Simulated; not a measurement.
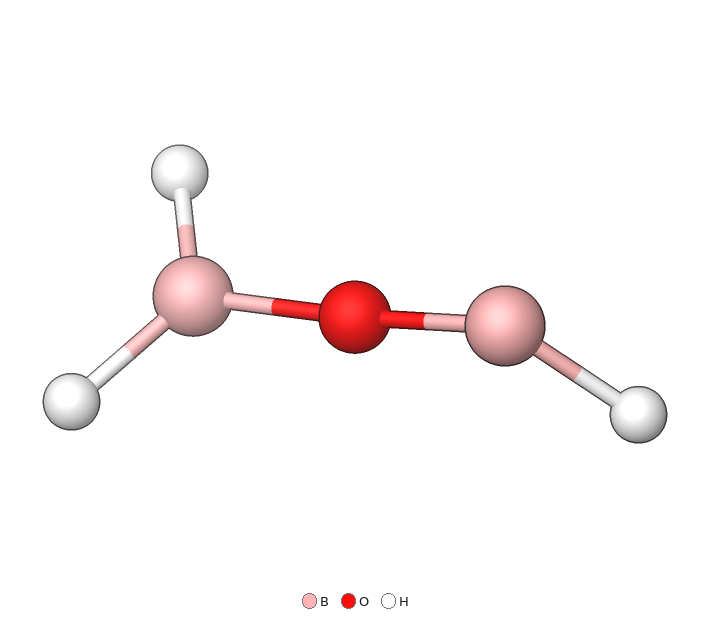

(Drawn from a calculation with the program.)

Rendered structure (ball-and-stick style). Every bond is drawn as one stick, whatever its order.

Charge 0, doublet.

Q: Count the atoms of each element.

A: B2H3O, 6 atoms: 2 boron, 3 hydrogen and 1 oxygen.

Q: How many sets of symmetry-equivalent atoms are there?

A: 5: 1 B, 1 O, 1 B, 1 H, 2 H.

Q: Count the bonded pairs by element.

A: 3 B–H, 2 B–O. Sticks follow a distance rule.

Q: What is the point group of this geometry?

A: Cs.

Cost: the PBE0-D4/def2-TZVP run behind this (6 atoms in its input) took 13 s of wall time on 2 threads of Intel Xeon. The host was shared, so the time is rough. The program was a development build.
